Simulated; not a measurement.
**FH5OSi2: molecular dynamics**

Purpose: to follow the molecule's vibrations and see whether its bonds hold. The start is relaxed first. Runs: 400 steps of 0.5 fs under a Langevin thermostat at 400 K; 40 steps of 4 fs at constant energy, with velocities drawn for 300 K. SMILES of the start: O[SiH](F)[SiH3].

All numbers below are computed with an electronic-structure code (RKS PBE/def2-SVP).

## (1) The system as given

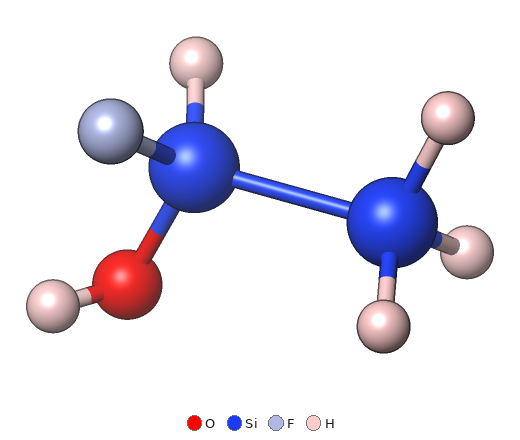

The starting structure, seen from a chosen angle (oxygen red, silicon blue, fluorine light blue, hydrogen pink).

As a file:

```xyz
9

O    -0.4988   -0.9502    1.7357
Si   -0.8588   -0.2719    0.2187
F    -1.8253    1.0089    0.4625
Si    1.1595    0.3514   -0.8947
H    -0.9422   -0.4110    2.4362
H    -1.6227   -1.2529   -0.5653
H     0.8051    0.9447   -2.2155
H     2.0038   -0.8221   -1.1318
H     1.8679    1.3567   -0.0628
```

## (2) Preparing the start

input.yaml reads:

```yaml
crystal:
  periodic: [false, false, false]
  atoms:
    - { symbol: O, position_ang: [-0.4988, -0.9502, 1.7357] }
    - { symbol: Si, position_ang: [-0.8588, -0.2719, 0.2187] }
    - { symbol: F, position_ang: [-1.8253, 1.0089, 0.4625] }
    - { symbol: Si, position_ang: [1.1595, 0.3514, -0.8947] }
    - { symbol: H, position_ang: [-0.9422, -0.411, 2.4362] }
    - { symbol: H, position_ang: [-1.6227, -1.2529, -0.5653] }
    - { symbol: H, position_ang: [0.8051, 0.9447, -2.2155] }
    - { symbol: H, position_ang: [2.0038, -0.8221, -1.1318] }
    - { symbol: H, position_ang: [1.8679, 1.3567, -0.0628] }
basis:
  gaussian: { orbitals: def2-SVP }
hamiltonian:
  xc: pbe
relax:
  f_tol: 0.02
  max_steps: 40
```

Run with:

```
$ dft run input.yaml --threads 2 --pin off --max-ram 3072MiB --backend cpu --events-out ev --progress --plain --runs-dir out
```

Standard output, cut to the lines that bear on the results:

```text
Warning: RAYON_NUM_THREADS=2 ignored (pool sized by the plan → 2); use --threads N
[...]
Functional definition: PBE
[...]
973 factors; their error is unknown
[...]
mean field -20580.94616628 eV, -756.3358213443 hartree, gradient 1.6e-5 eV, S^2 0.000000; 0 other end points of the search recorded, 0 dependent functions left out
[...]
reference -20580.94620136 eV, -756.3358226337 hartree; 25, 25 occupied and 64, 64 virtual orbitals, 973 factors
relax step   1: F+E_penalty+E_count = -20580.94616628 eV  Δ(F+E_penalty+E_count) = +0.000e0 eV  max|allowed force component| = 1.120e0 eV/Å  Δτ_max = 0.0000 Å  (25 SCF iters, accepted)
[...]
relax step   5: F+E_penalty+E_count = -20581.02105677 eV  Δ(F+E_penalty+E_count) = -4.125e-3 eV  max|allowed force component| = 9.594e-2 eV/Å  Δτ_max = 0.0205 Å  (28 SCF iters, accepted)
[...]
relax step   9: F+E_penalty+E_count = -20581.02792193 eV  Δ(F+E_penalty+E_count) = -2.192e-3 eV  max|allowed force component| = 2.111e-1 eV/Å  Δτ_max = 0.0343 Å  (28 SCF iters, accepted)
[...]
relax step  13: F+E_penalty+E_count = -20581.08512124 eV  Δ(F+E_penalty+E_count) = -1.348e-2 eV  max|allowed force component| = 1.743e-1 eV/Å  Δτ_max = 0.1000 Å  (27 SCF iters, accepted)
[...]
relax step  17: F+E_penalty+E_count = -20581.09703667 eV  Δ(F+E_penalty+E_count) = -6.467e-5 eV  max|allowed force component| = 7.072e-2 eV/Å  Δτ_max = 0.0209 Å  (28 SCF iters, accepted)
[...]
relax step  18: F+E_penalty+E_count = -20581.09717584 eV  Δ(F+E_penalty+E_count) = -1.392e-4 eV  max|allowed force component| = 2.318e-3 eV/Å  Δτ_max = 0.0039 Å  (21 SCF iters, accepted)
973 factors; their error is unknown
mean field -20581.09717584 eV, -756.3413708435 hartree, gradient 1.5e-5 eV, S^2 0.000000; 1 other end points of the search recorded, 0 dependent functions left out
[...]
reference -20581.09720993 eV, -756.3413720961 hartree; 25, 25 occupied and 64, 64 virtual orbitals, 973 factors
Total energy: -20581.09720993 eV, -756.3413720961 hartree
Atom 0 at    -0.765295    -0.917253     1.702586 Å, force     0.002318     0.001358     0.001237 eV/Å
Atom 1 at    -0.976321    -0.292036     0.166066 Å, force     0.001464    -0.001012    -0.001603 eV/Å
Atom 2 at    -1.905477     1.064691     0.220124 Å, force    -0.001199    -0.000178    -0.000499 eV/Å
Atom 3 at     1.071216     0.351871    -0.806153 Å, force     0.000411     0.000086     0.000003 eV/Å
Atom 4 at    -0.195796    -0.397977     2.297169 Å, force    -0.000887    -0.001373    -0.000396 eV/Å
Atom 5 at    -1.736061    -1.343688    -0.579508 Å, force    -0.000650     0.001517     0.000483 eV/Å
Atom 6 at     0.865741     1.003131    -2.147020 Å, force     0.000318     0.000009     0.000376 eV/Å
Atom 7 at     1.966103    -0.847421    -0.975771 Å, force    -0.000829    -0.000011     0.000583 eV/Å
Atom 8 at     1.764390     1.332282     0.105507 Å, force    -0.000946    -0.000397    -0.000184 eV/Å
Dipole moment:     0.294472    -0.006604     0.092300 e Å
```

Wall time 43 s (2 threads of Arm Neoverse N1, shared host); peak memory 0.12 GiB.

Step by step:

```tsv
step	energy from step 1 (eV)	largest force component (eV/Å)
1	0.0000	1.1195
2	-0.0409	0.5310
3	-0.0674	0.3500
4	-0.0708	0.2310
5	-0.0749	0.0959
6	-0.0768	0.0932
7	-0.0782	0.0789
8	-0.0796	0.1998
9	-0.0818	0.2111
10	-0.1055	0.2938
11x	-0.0145	1.9710
12	-0.1255	0.2014
13	-0.1390	0.1743
14	-0.1480	0.1417
15x	-0.1290	0.4781
16	-0.1508	0.0186
17	-0.1509	0.0707
18	-0.1510	0.0023
```

Step 1 is the start. 2 steps were tried and not accepted (marked x).

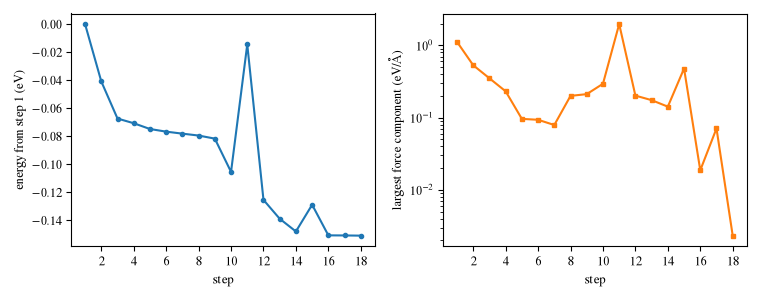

Energy and largest force along the relaxation.

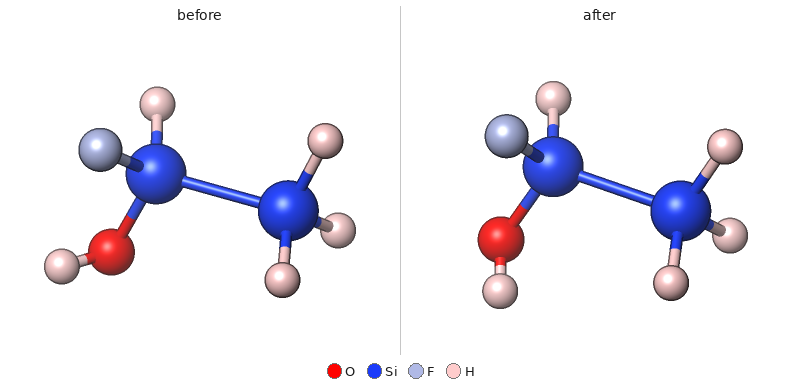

The structure before (left) and after (right), drawn at the same scale.

After: Bond lengths: O1–Si2 1.672 Å, Si2–F3 1.645 Å, Si2–Si4 2.356 Å, O1–H5 0.973 Å, Si2–H6 1.496 Å, Si4–H7 1.505 Å, Si4–H8 1.506 Å, Si4–H9 1.508 Å. Angles: O1–Si2–F3 110.4°, O1–Si2–Si4 111.8°, O1–Si2–H6 105.0°, F3–Si2–Si4 106.2°, F3–Si2–H6 108.0°, Si4–Si2–H6 115.3°, Si2–O1–H5 115.8°, Si2–Si4–H7 111.5°, Si2–Si4–H8 110.2°, Si2–Si4–H9 109.1°, H7–Si4–H8 109.0°, H7–Si4–H9 108.7°, H8–Si4–H9 108.2°.

## (3) Run 1

400 steps of 0.5 fs under a Langevin thermostat at 400 K, from the relaxed start.

input.yaml reads:

```yaml
crystal:
  periodic: [false, false, false]
  atoms:
    - { symbol: O, position_ang: [-0.765295, -0.917253, 1.702586] }
    - { symbol: Si, position_ang: [-0.976321, -0.292036, 0.166066] }
    - { symbol: F, position_ang: [-1.905477, 1.064691, 0.220124] }
    - { symbol: Si, position_ang: [1.071216, 0.351871, -0.806153] }
    - { symbol: H, position_ang: [-0.195796, -0.397977, 2.297169] }
    - { symbol: H, position_ang: [-1.736061, -1.343688, -0.579508] }
    - { symbol: H, position_ang: [0.865741, 1.003131, -2.14702] }
    - { symbol: H, position_ang: [1.966103, -0.847421, -0.975771] }
    - { symbol: H, position_ang: [1.76439, 1.332282, 0.105507] }
basis:
  gaussian: { orbitals: def2-SVP }
hamiltonian:
  xc: pbe
md:
  timestep: 0.5
  n_steps: 400
  ensemble: nvt_langevin
  temperature: 400.0
  initial_velocities: maxwell_boltzmann
  seed: 524369
  friction: 0.05
```

Run with:

```
$ dft run input.yaml --threads 2 --pin off --max-ram 3072MiB --backend cpu --events-out ev --progress --plain --runs-dir out
```

Standard output, cut to the lines that bear on the results:

```text
Warning: RAYON_NUM_THREADS=2 ignored (pool sized by the plan → 2); use --threads N
[...]
Functional definition: PBE
[...]
973 factors; their error is unknown
[...]
mean field -20581.09717879 eV, -756.3413709517 hartree, gradient 4.6e-5 eV, S^2 0.000000; 0 other end points of the search recorded, 0 dependent functions left out
[...]
reference -20581.09721284 eV, -756.3413722030 hartree; 25, 25 occupied and 64, 64 virtual orbitals, 973 factors
md step     0: t =     0.00 fs  T =   355.6 K  F+E_penalty+E_count = -20581.09717879 eV  E_kin = 0.413632 eV  (25 SCF iters)
[...]
md step    25: t =    12.50 fs  T =   256.8 K  F+E_penalty+E_count = -20580.81342670 eV  E_kin = 0.298765 eV  (29 SCF iters)
[...]
md step    50: t =    25.00 fs  T =   443.0 K  F+E_penalty+E_count = -20580.89220348 eV  E_kin = 0.515308 eV  (29 SCF iters)
[...]
md step    75: t =    37.50 fs  T =   271.9 K  F+E_penalty+E_count = -20580.78007276 eV  E_kin = 0.316286 eV  (29 SCF iters)
[...]
md step    99: t =    49.50 fs  T =   300.5 K  F+E_penalty+E_count = -20580.85134448 eV  E_kin = 0.349582 eV  (28 SCF iters)
md step   100: t =    50.00 fs  T =   283.1 K  F+E_penalty+E_count = -20580.86160663 eV  E_kin = 0.329290 eV  (29 SCF iters)
```

## (4) More of the same log: dynamics from the start

The log, continued, cut to the lines that bear on the results:

```text
md step   101: t =    50.50 fs  T =   197.2 K  F+E_penalty+E_count = -20580.84782047 eV  E_kin = 0.229434 eV  (29 SCF iters)
[...]
md step   133: t =    66.50 fs  T =   281.3 K  F+E_penalty+E_count = -20580.77267227 eV  E_kin = 0.327291 eV  (30 SCF iters)
[...]
md step   165: t =    82.50 fs  T =   298.1 K  F+E_penalty+E_count = -20580.78034231 eV  E_kin = 0.346826 eV  (29 SCF iters)
[...]
md step   197: t =    98.50 fs  T =   372.3 K  F+E_penalty+E_count = -20580.71121347 eV  E_kin = 0.433108 eV  (29 SCF iters)
[...]
md step   228: t =   114.00 fs  T =   357.6 K  F+E_penalty+E_count = -20580.86316193 eV  E_kin = 0.416063 eV  (28 SCF iters)
md step   229: t =   114.50 fs  T =   381.8 K  F+E_penalty+E_count = -20580.85747594 eV  E_kin = 0.444154 eV  (29 SCF iters)
```

## (5) More of the same log: dynamics from the start

Output, continued, cut to the lines that bear on the results:

```text
md step   230: t =   115.00 fs  T =   409.4 K  F+E_penalty+E_count = -20580.84978668 eV  E_kin = 0.476329 eV  (29 SCF iters)
[...]
md step   256: t =   128.00 fs  T =   374.4 K  F+E_penalty+E_count = -20580.74981570 eV  E_kin = 0.435558 eV  (29 SCF iters)
[...]
md step   282: t =   141.00 fs  T =   376.9 K  F+E_penalty+E_count = -20580.44128413 eV  E_kin = 0.438499 eV  (29 SCF iters)
[...]
md step   308: t =   154.00 fs  T =   325.3 K  F+E_penalty+E_count = -20580.69089940 eV  E_kin = 0.378420 eV  (29 SCF iters)
[...]
md step   399: t =   199.50 fs  T =   461.9 K  F+E_penalty+E_count = -20580.79295158 eV  E_kin = 0.537334 eV  (29 SCF iters)
[...]
md step   400: t =   200.00 fs  T =   498.0 K  F+E_penalty+E_count = -20580.77838585 eV  E_kin = 0.579400 eV  (27 SCF iters)
Total energy: -20580.77842083 eV, -756.3296568129 hartree
Atom 0 at    -0.839392    -0.900596     1.595400 Å, force     0.575402     0.676605     1.645050 eV/Å
Atom 1 at    -0.810311    -0.214101     0.078298 Å, force     0.117542    -2.263373     0.349023 eV/Å
Atom 2 at    -1.700725     1.105357     0.133701 Å, force    -1.026691     1.458470    -0.249013 eV/Å
Atom 3 at     1.226213     0.256271    -0.888808 Å, force     0.990574     0.125668    -0.406492 eV/Å
Atom 4 at    -0.556422    -0.366531     2.404877 Å, force    -0.377524    -0.764671    -1.421946 eV/Å
Atom 5 at    -1.439153    -1.385588    -0.709082 Å, force     0.134034     0.770809     0.118164 eV/Å
Atom 6 at     1.479379     1.698408    -1.308940 Å, force    -0.163354    -0.285206     0.022635 eV/Å
Atom 7 at     1.138301    -0.667217    -2.076479 Å, force     0.031222     0.177860    -0.251105 eV/Å
Atom 8 at     2.490350    -0.231230    -0.202658 Å, force    -0.281206     0.103839     0.193683 eV/Å
Dipole moment:     0.201767     0.121180     0.198828 e Å
```

Run time: 14 min. Hardware: 2 threads of Arm Neoverse N1, shared host; peak memory 0.12 GiB.

[end of part 1 of 2]
